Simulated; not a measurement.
# Simulated STM of Ni monolayer on Be(0001), started antiferromagnetic, part 2 of 3

Wanted: filled- and empty-state images of Ni monolayer on Be(0001), started antiferromagnetic.

Plane-wave DFT, PBE, built-in PAW (the session's first sound run).

So far. Step 2 (Relaxing the slab): The work function of the upper face is 4.98 eV.

## 3. Band densities for the images

This step: plane-wave DFT, PBE, built-in PAW; Tersoff-Hamann images.

In the Tersoff-Hamann model the current follows the density of the states between the Fermi level and the bias, at the tip's place. That density is a faint tail, so the mesh is dense, empty bands are added and converged tightly, and narrow windows give the spectrum.

input.yaml reads:

```yaml
crystal:
  lattice:
    - [4.58, 0.0, 0.0]
    - [1.145, 1.9831981747, 0.0]
    - [0.0, 0.0, 24.17686]
  atoms:
    - { symbol: Be, position: [0.0, 0.0, 0.3515758457] }
    - { symbol: Be, position: [0.5, 0.0, 0.3515758457] }
    - { symbol: Be, position: [0.33333333, 0.66666667, 0.4257879228] }
    - { symbol: Be, position: [0.83333333, 0.66666667, 0.4257879228] }
    - { symbol: Be, position: [6.4e-09, -6.4e-09, 0.5002727252] }
    - { symbol: Be, position: [0.499999986, 1.4e-08, 0.5002727305] }
    - { symbol: Be, position: [0.3333332803, 0.6666667197, 0.5750417373] }
    - { symbol: Be, position: [0.8333333757, 0.6666666243, 0.5750417394] }
    - { symbol: Ni, position: [4.0e-10, -4.0e-10, 0.6495568385], spin: 3.0 }
    - { symbol: Ni, position: [0.4999999921, 7.9e-09, 0.6495568346], spin: -3.0 }
magnetization:
  spin_polarized: true
kpoints:
  mp_grid: { grid: [18, 30, 1] }
hamiltonian:
  xc: pbe
scf:
  occupations: { method: fermi_dirac, width: 0.05 }
  convergence: { dr2_threshold: 1.0e-09 }
  n_extra_bands: 22
efield:
  axis: 3
  dipole_correction: true
  ramp_position: 0.97
  ramp_width: 0.06
output:
  band_densities:
    - { e_range: [-0.1, 0] }
    - { e_range: [-0.5, 0] }
    - { e_range: [-1.0, 0] }
    - { e_range: [0, 0.1] }
    - { e_range: [0, 0.5] }
    - { e_range: [0, 1.0] }
    - { e_range: [-2.0, -1.8] }
    - { e_range: [-1.8, -1.6] }
    - { e_range: [-1.6, -1.4] }
    - { e_range: [-1.4, -1.2] }
    - { e_range: [-1.2, -1.0] }
    - { e_range: [-1.0, -0.8] }
    - { e_range: [-0.8, -0.6] }
    - { e_range: [-0.6, -0.4] }
    - { e_range: [-0.4, -0.2] }
    - { e_range: [-0.2, 0.0] }
    - { e_range: [0.0, 0.2] }
    - { e_range: [0.2, 0.4] }
    - { e_range: [0.4, 0.6] }
    - { e_range: [0.6, 0.8] }
    - { e_range: [0.8, 1.0] }
    - { e_range: [1.0, 1.2] }
    - { e_range: [1.2, 1.4] }
    - { e_range: [1.4, 1.6] }
    - { e_range: [1.6, 1.8] }
    - { e_range: [1.8, 2.0] }
  band_residual_tolerance: 0.0001
  dos: { projected: true, e_range: [-5, 4] }
  write_potential: true
  write_density: true
  volumetric_format: npy
```

Started as:

```sh
dft run input.yaml --threads 4 --pin off --max-ram 6144MiB --backend cpu --events-out ev --progress --plain --runs-dir out
```

Numbers of over 12 decimals in the logs are rounded to 6 here.

The log of the run:

```text
Warning: crystal.symmetry: narrowed to the stabiliser of the k-point mesh — unitary ops 2 → 1; excluded 1 operation that carries a point of the 18×30×1 mesh (shift [0, 0, 0]) off the mesh (the run samples exactly the mesh kpoints.mp_grid names, as under crystal.symmetry.detect: false, and its converged state has the mesh's symmetry, not the crystal's; ε∞, the Born charges and the force constants of a linear response (`dielectric:` by the response, `phonons.method: dfpt`) are averaged over those of the crystal's operations that the state keeps within a tolerance, where `mesh_tensors`, `unaveraged_element` or `gamma_mean_max_change_ev_ang2` stands beside them; [rest of the remark cut]
[...]
Crystal: 10 atoms, lattice volume = 219.600 Å³
Basis set: ecut = 420 eV, 4315 PW (Γ)
Bands: 48, of which v1, the nominal top of the filled ones, is band 26 counted from 1 (25 counted from 0)
Symmetry: 1 space group operations
k-points: 272 of 540 (time reversal used)
[...]
Starting moments: Σ|m| = 6 μB on 2 of 10 sites
[...]
SCF iter   1: F=—  HF=-12420.791251 eV  |F-HF|=—  |Δ(HF+E_count)|=         —  Δρ=6.76e-2 (↑6.76e-2 ↓6.76e-2)  dr2=2.29e1  dr2_m=7.65e0  M=0.001 μB ∫|m|=1.290 μB  β_m=0.30  ethr=3.10e-3  p=0.000 e·Å  D=9.64e-7 V/Å  ΔV_dip=-0.00 eV  dr2_dipole=3.18e0  V_vac-E_F(+/−)=8.48/8.48 eV  ⟨swp⟩=10.5  Hψ=188748  notcnv=0  defer=4493
[...]
SCF iter  17: F=-12419.589964 eV  HF=-12419.589964 eV  |F-HF|=6.18e-10  |Δ(HF+E_count)|=  2.73e-11  Δρ=2.00e-7 (↑2.00e-7 ↓1.34e-7)  dr2=4.65e-10  dr2_m=4.43e-12  M=0.000 μB ∫|m|=0.000 μB  ethr=1.92e-12  p=0.014 e·Å  D=1.14e-2 V/Å  ΔV_dip=-0.28 eV  dr2_dipole=1.26e-10  V_vac-E_F(+/−)=4.98/5.26 eV  ⟨swp⟩=21.8  Hψ=185451  notcnv=0
SCF 1 converged in 17 iterations: F = -12419.589964 eV  dr2 = 4.65e-10
[...]
solved again in the potential of the output density, not every published eigenvalue holds within its bar: in spin ↑, 4750 eigenvalues moved, the lowest at band 0; the one that moved furthest (k=271, band 0), published at -102.252 eV, moved by -0.00023 eV, against a bar of 0.00012 eV; in spin ↓, 4756 eigenvalues moved, the lowest at band 0; the one that moved furthest (k=271, band 0), published at -102.252 eV, moved b [...]
[...]
WARN: The output density's exchange-correlation potential varies sharply where the density is thin. Do not read a vacuum level from v_tot or v_xc, or from such a field of the output density. On a cell that repeats whose density bears no net charge and no dipole along the vacuum's axis use v_es (v_loc + v_h of the components); under efield.dipole_correction with no amplitude use v_es + v_field, which holds any externa [...]
SCF converged after 17 iterations
Magnetization: 0.0000 μB (26.0000 up, 26.0000 down)
Absolute magnetization: 0.0000 μB (∫|ρ↑−ρ↓|, with the PAW one-centre terms)
[...]
Per-site moments (μB) at R_I (Å): [(-5.233060171828395e-7, 0.919351), (5.998560676206945e-7, 0.919351), (6.819145291345853e-8, 0.919351), (6.411694280581785e-8, 0.919351), (1.1726351867211791e-7, 0.921542), (3.529580038463579e-7, 0.921542), (1.5710252613321848e-7, 0.921786), (1.0502811036451803e-7, 0.921786), (5.307082691879655e-6, 0.921786), (6.646342754376158e-6, 0.921786)]
Free energy (F): -12419.589964 eV
[...]
Internal energy: -12419.549912 eV  (E = F + TS)
E sigma→0 (E₀):  -12419.569938 eV
Entropy (-TS):   -0.040052 eV (-4.005 meV/atom)
Fermi energy:    0.950518 eV
Dipole field:    D = 0.011438 V/Å  (p = 0.013881 e·Å, saw-weighted, corrected)
Work function:   Φ+ = 4.9803 eV   Φ− = 5.2568 eV
[...]
--- Band table (eV; the first three rows and the last of 544) ---
  k-point 0 ↑: bands = [... 22 lower, -0.2985, -0.0059, 0.3911, 0.4923, 0.4931, 1.2316, 1.8516, 3.6288, ... 18 higher]
  k-point 1 ↑: bands = [... 22 lower, -0.3552, -0.0301, 0.3782, 0.4868, 0.5682, 1.0405, 2.0341, 3.5975, ... 18 higher]
  k-point 2 ↑: bands = [... 22 lower, -0.4862, -0.0996, 0.2765, 0.4706, 0.7553, 0.7809, 2.3352, 3.5793, ... 18 higher]
  k-point 271 ↓: bands = [... 22 lower, 0.2657, 0.2657, 1.7679, 1.7679, 3.4650, 3.4650, 3.7320, 3.7320, ... 18 higher]
--- Band densities, each state counted as filled ---
  window                                       electrons  max residual (eV)  cut levels
  e_range: [-0.1, 0]                 0.262963 + 0.262963             1.0e-5           0
  e_range: [-0.5, 0]                 1.144444 + 1.144444             1.0e-5           0
  e_range: [-1, 0]                   2.892593 + 2.892593             1.0e-5           0
  e_range: [0, 0.1]                  0.222222 + 0.222222             2.7e-5           0
  e_range: [0, 0.5]                  0.905556 + 0.905556             3.1e-5           0
  e_range: [0, 1]                    1.433333 + 1.433333             5.0e-5           0
  e_range: [-2, -1.8]                0.764815 + 0.764815             5.1e-6           0
  e_range: [-1.8, -1.6]              0.725926 + 0.725926             5.1e-6           0
  e_range: [-1.6, -1.4]              0.751852 + 0.751852             5.0e-6           0
  e_range: [-1.4, -1.2]              0.609259 + 0.609259             5.0e-6           0
  e_range: [-1.2, -1]                0.725926 + 0.725926             5.0e-6           0
  e_range: [-1, -0.8]                0.820370 + 0.820370             5.0e-6           0
  e_range: [-0.8, -0.6]              0.674074 + 0.674074             5.1e-6           0
  e_range: [-0.6, -0.4]              0.494444 + 0.494444             5.1e-6           0
  e_range: [-0.4, -0.2]              0.374074 + 0.374074             5.0e-6           0
  e_range: [-0.2, 0]                 0.529630 + 0.529630             1.0e-5           0
  e_range: [0, 0.2]                  0.444444 + 0.444444             3.1e-5           0
  e_range: [0.2, 0.4]                0.238889 + 0.238889             3.0e-5           0
  e_range: [0.4, 0.6]                0.311111 + 0.311111             5.0e-5           0
  e_range: [0.6, 0.8]                0.255556 + 0.255556             4.9e-5           0
  e_range: [0.8, 1]                  0.183333 + 0.183333             4.5e-5           0
  e_range: [1, 1.2]                  0.174074 + 0.174074             4.9e-5           0
  e_range: [1.2, 1.4]                0.181481 + 0.181481             4.9e-5           0
  e_range: [1.4, 1.6]                0.162963 + 0.162963             3.8e-5           0
  e_range: [1.6, 1.8]                0.166667 + 0.166667             3.5e-5           0
  e_range: [1.8, 2]                  0.211111 + 0.211111             4.8e-5           0
```

Elapsed: 14 min, on 4 threads of Arm Neoverse V1, shared host; peak memory 5.4 GiB.

The column dr2 measures how far the density is from self-consistency, as an energy; F and HF (Harris–Foulkes) agree once it is small.

Numbers from this step:

| Quantity | Value |
| --- | --- |
| energy at zero smearing | -12419.5699 eV |
| work function, upper face | 4.980 eV |
| work function, lower face | 5.257 eV |
| dipole along the normal | 0.01388 e·Å |
| decay constant at -0.1 V | 1.132 Å⁻¹ |
| decay constant at -0.5 V | 1.145 Å⁻¹ |
| decay constant at -1 V | 1.169 Å⁻¹ |
| decay constant at +0.1 V | 1.122 Å⁻¹ |
| decay constant at +0.5 V | 1.123 Å⁻¹ |
| decay constant at +1 V | 1.124 Å⁻¹ |
| step between the vacuum levels | -0.2765 eV |

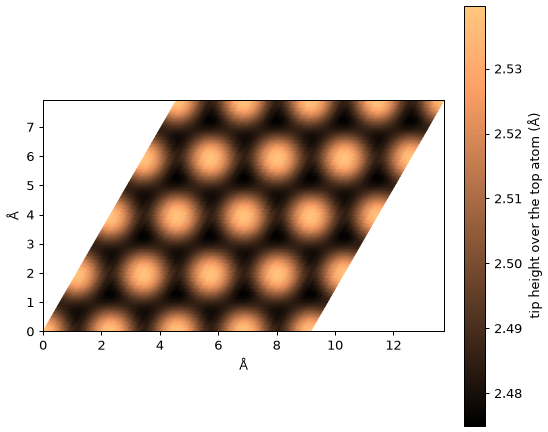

Tip height over the top atom over a1 and a2. Constant current at the density 9.621e-05 e/Å^3, sample bias +0.1 V. The cell is repeated, with its origin at the lower left corner.

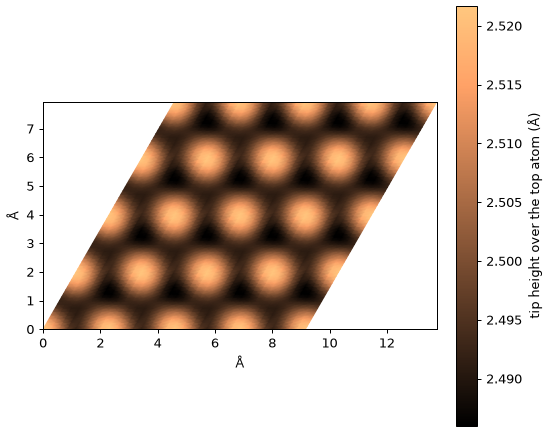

Tip height over the top atom over a1 and a2. Constant current at the density 1.625e-03 e/Å^3, sample bias +1 V, tip polarisation 0.4 along the up spin. The cell is repeated, with its origin at the lower left corner.

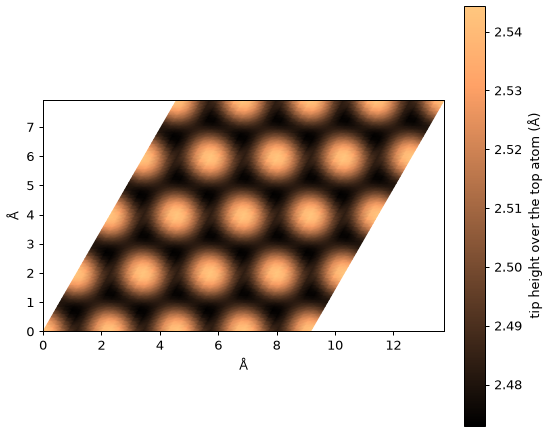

Tip height over the top atom over a1 and a2. Constant current at the density 1.145e-04 e/Å^3, sample bias -0.1 V, tip polarisation 0.4 along the up spin. The cell is repeated, with its origin at the lower left corner.

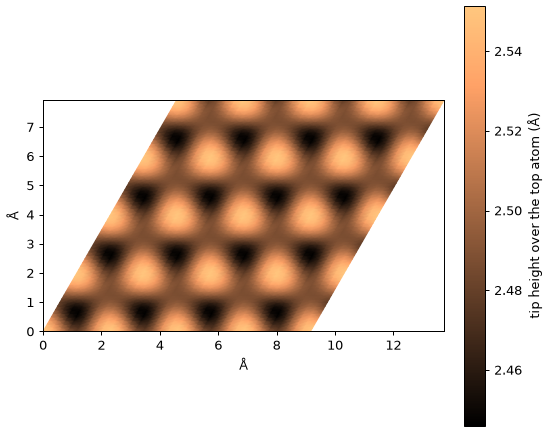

Tip height over the top atom over a1 and a2. Constant current at the density 3.724e-04 e/Å^3, sample bias -1 V. The cell is repeated, with its origin at the lower left corner.

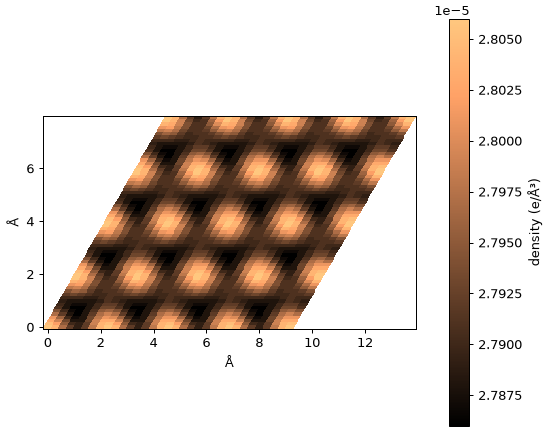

Density over a1 and a2. Constant height 4 Å over the top atom, sample bias +0.5 V. The cell is repeated, with its origin at the lower left corner.

Local density of states 4 A over the top atom against energy, zero at the Fermi level; values in e/(Å³ eV):

| energy (eV) | mean over the cell | over the first top atom | over the second top atom | over Ni (atom 9) | over Be (atom 7) |
| --- | --- | --- | --- | --- | --- |
| -1.90 | 3.6e-5 | 3.6e-5 | 3.6e-5 | 3.6e-5 | 3.6e-5 |
| -1.70 | 3.9e-5 | 3.9e-5 | 3.9e-5 | 3.9e-5 | 3.9e-5 |
| -1.50 | 4.2e-5 | 4.2e-5 | 4.2e-5 | 4.2e-5 | 4.2e-5 |
| -1.30 | 3.9e-5 | 3.9e-5 | 3.9e-5 | 3.9e-5 | 3.9e-5 |
| -1.10 | 1.6e-6 | 1.6e-6 | 1.6e-6 | 1.6e-6 | 1.7e-6 |
| -0.90 | 1.5e-6 | 1.5e-6 | 1.5e-6 | 1.5e-6 | 1.6e-6 |
| -0.70 | 1.5e-6 | 1.5e-6 | 1.5e-6 | 1.5e-6 | 1.7e-6 |
| -0.50 | 2.6e-6 | 2.7e-6 | 2.7e-6 | 2.7e-6 | 2.7e-6 |
| -0.30 | 1.5e-5 | 1.5e-5 | 1.5e-5 | 1.5e-5 | 1.5e-5 |
| -0.10 | 3.5e-5 | 3.6e-5 | 3.6e-5 | 3.6e-5 | 3.5e-5 |
| -0.05 | 4.2e-5 | 4.3e-5 | 4.3e-5 | 4.3e-5 | 4.2e-5 |
| 0.05 | 3.7e-5 | 3.7e-5 | 3.7e-5 | 3.7e-5 | 3.7e-5 |
| 0.10 | 4.3e-5 | 4.3e-5 | 4.3e-5 | 4.3e-5 | 4.3e-5 |
| 0.30 | 5.9e-5 | 6.0e-5 | 6.0e-5 | 6.0e-5 | 5.9e-5 |
| 0.50 | 7.2e-5 | 7.2e-5 | 7.2e-5 | 7.2e-5 | 7.2e-5 |
| 0.70 | 6.6e-5 | 6.6e-5 | 6.6e-5 | 6.6e-5 | 6.6e-5 |
| 0.90 | 7.7e-5 | 7.7e-5 | 7.7e-5 | 7.7e-5 | 7.6e-5 |
| 1.10 | 7.3e-5 | 7.3e-5 | 7.3e-5 | 7.3e-5 | 7.3e-5 |
| 1.30 | 7.6e-5 | 7.6e-5 | 7.6e-5 | 7.6e-5 | 7.6e-5 |
| 1.50 | 7.1e-5 | 7.1e-5 | 7.1e-5 | 7.1e-5 | 7.0e-5 |
| 1.70 | 6.5e-5 | 6.5e-5 | 6.5e-5 | 6.5e-5 | 6.5e-5 |
| 1.90 | 8.3e-5 | 8.3e-5 | 8.3e-5 | 8.3e-5 | 8.3e-5 |

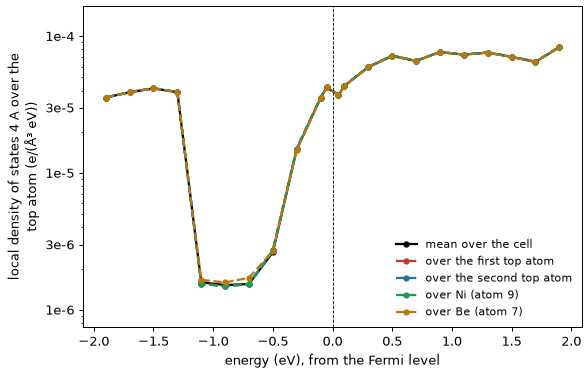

Local density of states 4 A over the top atom, plotted against energy.

Spin polarisation of the vacuum states at 4 A against energy, zero at the Fermi level:

| energy (eV) | mean over the cell | over the first top atom | over the second top atom | over Ni (atom 9) | over Be (atom 7) |
| --- | --- | --- | --- | --- | --- |
| -1.90 | 1.5e-6 | 1.8e-6 | 1.1e-6 | 1.8e-6 | 1.3e-6 |
| -1.70 | -4.7e-6 | -4.8e-6 | -4.6e-6 | -4.8e-6 | -4.6e-6 |
| -1.50 | -1.7e-6 | -1.6e-6 | -2.0e-6 | -1.6e-6 | -1.8e-6 |
| -1.30 | -1.4e-6 | -1.5e-6 | -1.4e-6 | -1.5e-6 | -1.3e-6 |
| -1.10 | 2.2e-8 | -4.8e-7 | 8.2e-7 | -4.8e-7 | -3.5e-8 |
| -0.90 | -2.4e-6 | -4.5e-6 | 1.0e-7 | -4.5e-6 | -1.6e-6 |
| -0.70 | 9.3e-7 | -3.2e-6 | 5.2e-6 | -3.2e-6 | -3.1e-7 |
| -0.50 | 2.8e-7 | 1.5e-6 | -1.0e-6 | 1.5e-6 | -3.1e-8 |
| -0.30 | 9.1e-7 | 7.2e-7 | 8.5e-7 | 7.2e-7 | 7.2e-7 |
| -0.10 | 1.6e-7 | 2.5e-7 | -8.1e-8 | 2.5e-7 | 1.2e-7 |
| -0.05 | 1.1e-7 | 3.1e-7 | -1.8e-7 | 3.1e-7 | 7.2e-8 |
| 0.05 | -8.7e-7 | -7.6e-7 | -1.3e-6 | -7.6e-7 | -9.1e-7 |
| 0.10 | -1.5e-7 | -3.4e-7 | -6.3e-8 | -3.4e-7 | -8.2e-8 |
| 0.30 | 1.8e-6 | 1.4e-6 | 2.7e-6 | 1.4e-6 | 1.9e-6 |
| 0.50 | 4.7e-7 | 1.8e-7 | 9.6e-7 | 1.8e-7 | 5.4e-7 |
| 0.70 | 3.7e-7 | -2.3e-7 | 1.4e-6 | -2.3e-7 | 6.2e-7 |
| 0.90 | 6.3e-7 | -2.7e-7 | 1.9e-6 | -2.7e-7 | 4.7e-7 |
| 1.10 | 4.1e-7 | -1.3e-6 | 1.3e-6 | -1.3e-6 | 8.2e-7 |
| 1.30 | 1.1e-7 | -2.0e-7 | 2.4e-7 | -2.0e-7 | -3.5e-7 |
| 1.50 | 2.8e-7 | -9.8e-7 | 1.4e-6 | -9.8e-7 | 5.7e-7 |
| 1.70 | -7.8e-7 | -3.2e-6 | 8.9e-7 | -3.2e-6 | 2.5e-8 |
| 1.90 | -4.4e-7 | -8.4e-7 | -1.6e-6 | -8.4e-7 | -3.7e-7 |

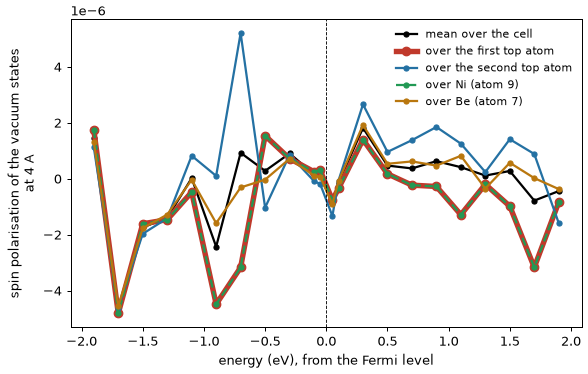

Spin polarisation of the vacuum states at 4 A, plotted against energy.

States from 0 to 0.5 eV. The planar mean of the window's density by height over the top atom:

| height over the top atom (Å) | planar mean of the window's density (e/Å³) |
| --- | --- |
| 1.50 | 0.00497 |
| 1.75 | 0.00319 |
| 2.00 | 0.00197 |
| 2.25 | 0.00119 |
| 2.50 | 7.2e-4 |
| 2.75 | 4.3e-4 |
| 3.00 | 2.5e-4 |
| 3.25 | 1.5e-4 |
| 3.50 | 8.5e-5 |
| 3.75 | 4.9e-5 |
| 4.00 | 2.8e-5 |
| 4.25 | 1.6e-5 |
| 4.50 | 9.0e-6 |
| 4.75 | 5.0e-6 |
| 5.00 | 2.8e-6 |
| 5.25 | 1.6e-6 |
| 5.50 | 8.8e-7 |
| 5.75 | 4.9e-7 |
| 6.00 | 2.7e-7 |
| 6.25 | 1.5e-7 |
| 6.50 | 8.5e-8 |
| 6.75 | 4.7e-8 |

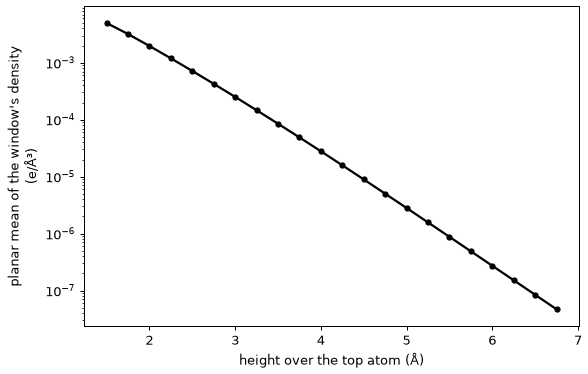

Planar mean of the window's density, plotted against height over the top atom.

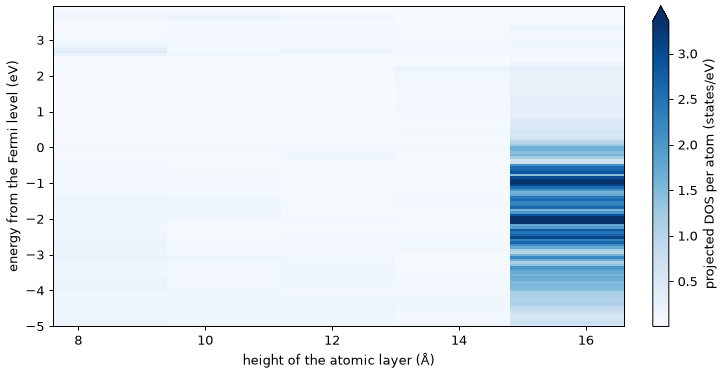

Projected DOS per atom over height of the atomic layer and energy from the Fermi level. Layers: Be2 Be2 Be2 Be2 Ni2 from below.

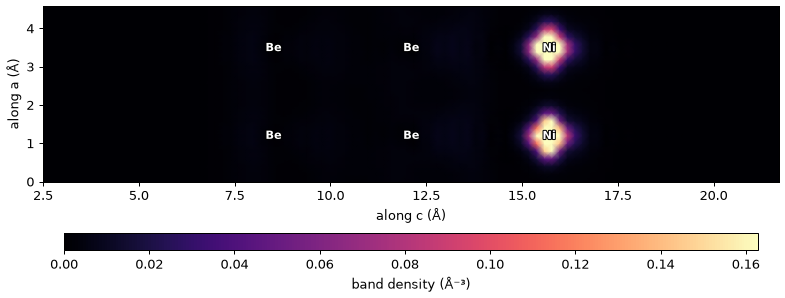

Band density in the ca plane at fractional y = 0.000, with atoms of Be and Ni within 0.2 Å of it. The map starts off the cell's origin, so that atoms lie inside it. The far vacuum is left out of the map.

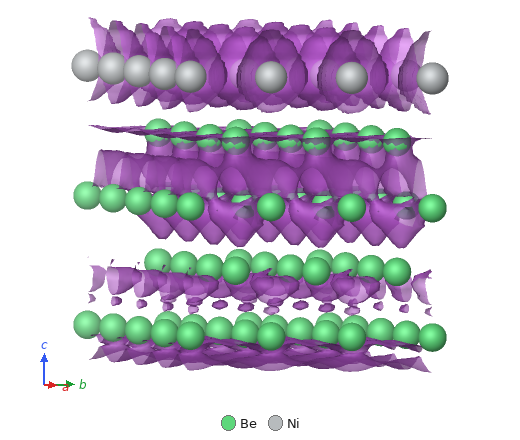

Surface of band density = 0.0037 Å⁻³, which holds about 70 % of the integral of its size. 2×3×1 cells are drawn.

(Continued in part 3 of 3.)

[Logs are printed without paths, hosts, clocks, repeated set-up lines and the standing remarks that a program may print on its own settings, such as how far it seeks lower states.]

[Hosts, paths, dates, database ids (printed as entryN), source tags and the programs' standing remarks are cut or masked in the printed files.]
